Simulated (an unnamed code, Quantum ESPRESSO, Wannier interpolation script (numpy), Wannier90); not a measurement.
# free-standing square Ti monolayer, spacing 3.069 A: anomalous Hall and Nernst conductivities from Wannier functions, part 3 of 3

Wanted: a Wannier model of free-standing square Ti monolayer, spacing 3.069 A with spin–orbit coupling, checked against the run, and its Hall response.

Quantum ESPRESSO and Wannier90; PBEsol, plane waves, spinors with spin–orbit coupling; Wannier interpolation.

So far. Step 2 (SCF on spinors): The run ends ferromagnetic, in the typed pattern.

## 9. Sums over the zone

Level of this step: Wannier interpolation of PBEsol plane-wave DFT on spinors with spin-orbit coupling, PseudoDojo norm-conserving fully relativistic potentials; rigid bands, intrinsic parts; majority spin along the axis (Wannier interpolation script (numpy)).

Now the model is summed over the zone. Several meshes show the convergence; the finer ones use the symmetry of the state to skip equivalent points.

A script takes Wannier90's subspace and gauge as they are, with no iterations of its own, and reads the exact spin matrices. Pairs of states closer than 0.02 eV are damped in the spin and orbital sums (the key broadening serves the optics alone). Meshes are rounded to multiples of the Wannier mesh, and the results are averaged over the point group, which imposes its zeros and equalities. The key l_leaves_out drops the listed p shells from the orbital operator. The cell holds 14.0 Å along the normal, vacuum included. Logs give S/cm of that cell; tables and results give the sheet's conductance, and components with a current or field along the normal have no meaning. The axis is that of the majority spin, which the programs print as a positive magnetization.

berry.in

```
seed = w
model = wannier90
reduce_mesh = true
fermi_energy = -1.48604
temperature = 300
threads = 2
electrons = 4
moments = -0.000 -0.000 1.690
meshes = 55 55 1  115 115 1  170 170 1
outer_window = -5.61 22.72
frozen_window = -5.61 1.51
l_leaves_out = 2  # p shells of the metals
broadening = 0.05
plane = -0.5 -0.5 -0.0  1 0 0  0 1 0
plane_points = 61
node_window = 0.2
node_mesh = 14
```

Run with:

```console
$ python berry.py berry.in
```

What it wrote:

```text
Wannier interpolation of Berry-phase quantities

 bands 81, functions 18, k-points 25 (5 5 1), neighbours 6
 states in the outer window: 75 to 79; frozen: 10 to 14
 subspace: Omega_I = 21.1419 A^2 [...]; least singular value of the projections 1.86e-01; [...]; share on the trial orbitals 0.9670
 total spread 34.2431 A^2
   n      centre (A)                     spread (A^2)
   1    0.0000    0.0000    7.0000     2.5936
   2    0.0000    0.0000    7.0000     2.6548
   3    0.0000    0.0000    7.0000     3.7676
   4    0.0000    0.0000    7.0000     3.6564
   5    0.0000    0.0000    7.0000     2.8574
   6    0.0000    0.0000    7.0000     2.9269
[...]
sums are averaged over 16 operations of the point group (8 with time reversal)
 Fermi level of the model for 4 electrons at 300 K: -1.5079 eV (-22 meV from the typed one)
 model ready after 1 s

 anomalous Hall conductivity at the Fermi level (S/cm)
   mesh            T = 0: yz          zx          xy    |  T: yz          zx          xy       seconds   points summed
   55   55    1          0.0         0.0        10.5  |         0.0         0.0        10.8       0.8      3025
  115  115    1          0.0         0.0        10.6  |         0.0         0.0        10.8       0.5      1950
  170  170    1          0.0         0.0        10.6  |         0.0         0.0        10.7       1.0      4275
 mesh 55 55 1: spin Hall z:xy x:yz y:zx      -9.1      -0.5      -0.6; orbital     802.7    -146.8     100.0; Nernst   0.000   0.000   0.013
 mesh 115 115 1: spin Hall z:xy x:yz y:zx      -9.1      -0.5      -0.6; orbital     802.8    -146.4     100.0; Nernst   0.000   0.000   0.013
 mesh 170 170 1: spin Hall z:xy x:yz y:zx      -9.1      -0.5      -0.6; orbital     802.8    -146.5     100.0; Nernst   0.000   0.000   0.015
 largest part removed by the averaging on the shifted mesh 55 55 1 (noise of model and mesh): ahc 0, shc 0, ohc 0

 at the Fermi level, T = 300 K: states below 4.000, density of states 2.440 /eV a cell
 anomalous Nernst conductivity yz zx xy (A/(m K)):     0.000     0.000     0.015
 plasma energies xx yy zz (eV):    2.764    2.764    0.000
 spin moment of the model (muB):    0.000    0.000    2.324
 orbital moment about the atoms (muB):   0.0000   0.0000  -0.0337
 spin Hall conductivity ((hbar/e) S/cm); rows current, columns field
   x         0.0        0.0        0.0
             0.0        0.0       -0.5
             0.0        0.6        0.0
   y         0.0        0.0        0.5
             0.0        0.0        0.0
            -0.6        0.0        0.0
   z         0.0       -9.1        0.0
             9.1        0.0        0.0
             0.0        0.0        0.0
 orbital (atom-centred) Hall conductivity ((hbar/e) S/cm); rows current, columns field
   x         0.0        0.0        0.0
             0.0        0.0     -146.5
             0.0     -100.0        0.0
   y         0.0        0.0      146.5
             0.0        0.0        0.0
           100.0        0.0        0.0
   z         0.0      802.8        0.0
          -802.8        0.0        0.0
             0.0        0.0        0.0
[...]
curvature map on 61 x 61 points: largest |Omega| x y z (A^2)        0.0        0.0        0.4

 touching points of neighbouring bands within 0.2 eV: 13 found (0 s; the search isn't exhaustive)
    k (fractional)              lower band  E-EF (eV)  Chern number
  -0.0583   0.4552   0.0000        3       0.059 line or unresolved
   0.4552  -0.0583   0.0000        3       0.059 line or unresolved
   0.0817  -0.4127   0.0000        3      -0.147 line or unresolved
  -0.4126   0.0818   0.0000        3      -0.147 line or unresolved
   0.3016  -0.2682   0.0000        4       0.052 line or unresolved
  -0.2682   0.3016   0.0000        4       0.052 line or unresolved
  -0.4957  -0.2664   0.0000        3       0.025 line or unresolved
  -0.2664  -0.4957   0.0000        3       0.025 line or unresolved
  -0.4786   0.2658   0.0000        3       0.022 line or unresolved
   0.2658  -0.4786   0.0000        3       0.022 line or unresolved
  -0.2933  -0.2730   0.0000        4       0.048 line or unresolved
   0.4706   0.0571   0.0000        3       0.118 line or unresolved
   0.0571   0.4706   0.0000        3       0.117 line or unresolved

 done after 3 s
```

Elapsed: 3.8 s, on 2 threads of Arm Neoverse V2, shared host; peak memory 0.14 GiB; 6 s of CPU time.

Counting electrons on the dense mesh moves the Fermi energy by -22 meV from the typed one; the mesh and smearing of the self-consistent run and the miss of the model all enter. All sums of the script use the moved value.

The model follows the run's bands within 1.5 eV of the Fermi energy to 22 meV r.m.s. and 176 meV at worst, inside the 50 and 400 meV that were set as limits.

On the meshes from coarse to fine the Hall conductance at 300 K reads 0.039, 0.039 and 0.039 e²/h. The value is small.

On the meshes from coarse to fine the spin Hall component z:xy at 300 K reads -0.033, -0.033 and -0.033 (hbar/e) e²/h. The value is small.

T = 300 K, mesh [170, 170, 1]. The anomalous Hall conductivity, xy by shift of the Fermi energy, zero at the neutral filling:

| shift of the Fermi energy (eV) | anomalous Hall conductivity, xy (e²/h) |
| --- | --- |
| -1.4 | 0.00400 |
| -1.2 | 0.00900 |
| -1.0 | 0.019 |
| -0.8 | 0.02 |
| -0.6 | 0.416 |
| -0.4 | 0.291 |
| -0.2 | 0.081 |
| 0.0 | 0.0390 |
| 0.2 | -0.046 |
| 0.4 | -0.143 |
| 0.6 | -0.427 |
| 0.8 | -0.099 |
| 1.0 | -0.111 |
| 1.2 | -0.219 |
| 1.4 | -0.396 |

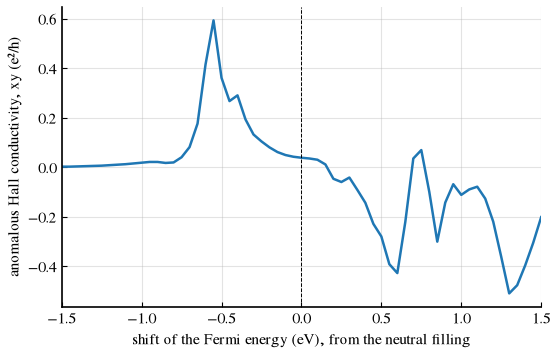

Anomalous Hall conductivity, xy against shift of the Fermi energy.

T = 300 K, mesh [170, 170, 1]. Table of anomalous Nernst conductivity, xy by shift of the Fermi energy, zero at the neutral filling:

| shift of the Fermi energy (eV) | anomalous Nernst conductivity, xy (nA/K) |
| --- | --- |
| -1.50 | -0.003 |
| -1.25 | -0.008 |
| -1.00 | -0.017 |
| -0.75 | -0.182 |
| -0.50 | 1.07 |
| -0.25 | 0.148 |
| 0.00 | 0.0210 |
| 0.25 | -0.092 |
| 0.50 | 0.424 |
| 0.75 | 0.381 |
| 1.00 | 0.035 |
| 1.25 | 0.781 |
| 1.50 | -0.234 |

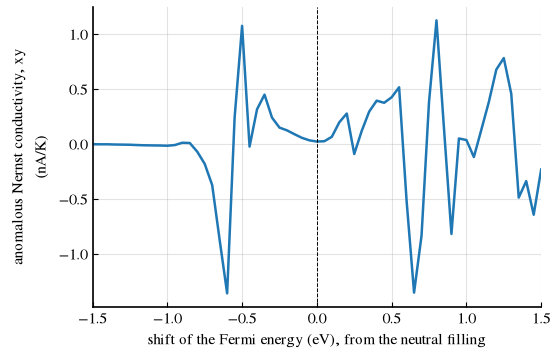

Anomalous Nernst conductivity, xy, plotted against shift of the Fermi energy.

Bands and moments of 0 K. Table of anomalous Nernst conductivity, xy by T:

| T (K) | anomalous Nernst conductivity, xy (nA/K) |
| --- | --- |
| 50 | 0.001 |
| 100 | 0.004 |
| 150 | 0.007 |
| 200 | 0.011 |
| 300 | 0.021 |
| 400 | 0.039 |
| 500 | 0.067 |

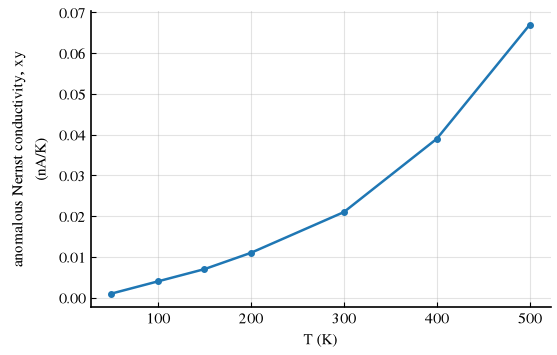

Anomalous Nernst conductivity, xy against T.

T = 300 K, mesh [170, 170, 1]. The spin Hall conductivity, z:xy by shift of the Fermi energy, zero at the neutral filling:

| shift of the Fermi energy (eV) | spin Hall conductivity, z:xy ((hbar/e) e²/h) |
| --- | --- |
| -1.4 | -0.002 |
| -1.2 | -0.00500 |
| -1.0 | -0.01 |
| -0.8 | -0.026 |
| -0.6 | -0.178 |
| -0.4 | -0.2 |
| -0.2 | -0.055 |
| 0.0 | -0.0330 |
| 0.2 | -0.04 |
| 0.4 | -0.071 |
| 0.6 | -0.187 |
| 0.8 | 0.042 |
| 1.0 | -0.006 |
| 1.2 | -0.0320 |
| 1.4 | -0.0800 |

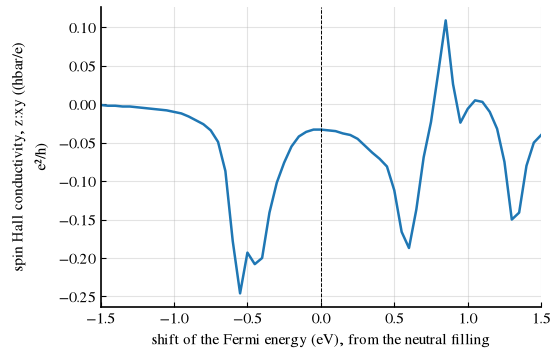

Spin Hall conductivity, z:xy, plotted against shift of the Fermi energy.

## 10. Summary of results

```
state                                                     : ferromagnetic
anomalous Hall conductivity at 300 K, σ_xy                : 0.039 e²/h
anomalous Nernst conductivity at 300 K, α_xy              : 0.02 nA/K
spin Hall conductivity z:xy (spin:current,field) at 300 K : -0.033 (hbar/e) e²/h
Wannier functions                                         : 18, miss along the path 22 meV r.m.s. near the Fermi energy
```

At 300 K the intrinsic Hall conductivity of the sheet is 0.039 e²/h. The spin Hall conductivity z:xy is -0.033 (hbar/e) e²/h. Within ±1.0 eV this spin Hall component is largest in size, about -0.25, with the Fermi energy shifted by -0.55 eV, and it changes sign in that range; away from zero shift the mesh wasn't checked. A shift of the Fermi energy by ±0.1 eV moves the largest component between 0.031 and 0.05 e²/h. The curvature on the map reaches about 0.41 Å². In the results only the spin Hall component with the spin along the moments is given; where spin–orbit splittings are small, it also hangs on the damping of close pairs (0.02 eV here). Only the intrinsic part is computed; wherever there are carriers, scattering adds side-jump and skew parts of either sign. The typed magnetic state was kept; it was not shown to be the lowest, and a real sample may order otherwise. The atoms were not relaxed.

[Logs and program files are shortened in this print: banners, set-up blocks, solver, clock and traceback lines can be left out without a mark of their own.]

[Logs are printed without paths, hosts, clocks, repeated set-up lines and the standing remarks that a program may print on its own settings, such as how far it seeks lower states.]

[Hosts, paths, dates, database ids (printed as entryN), source tags and the programs' standing remarks are cut or masked in the printed files.]

[Where a cell is said to come from a database of computed structures, the database is the Materials Project.]

[Lattice constants of own cells that a recipe calls measured were typed without a cited source.]

[This study's Quantum ESPRESSO runs used version 7.5.]
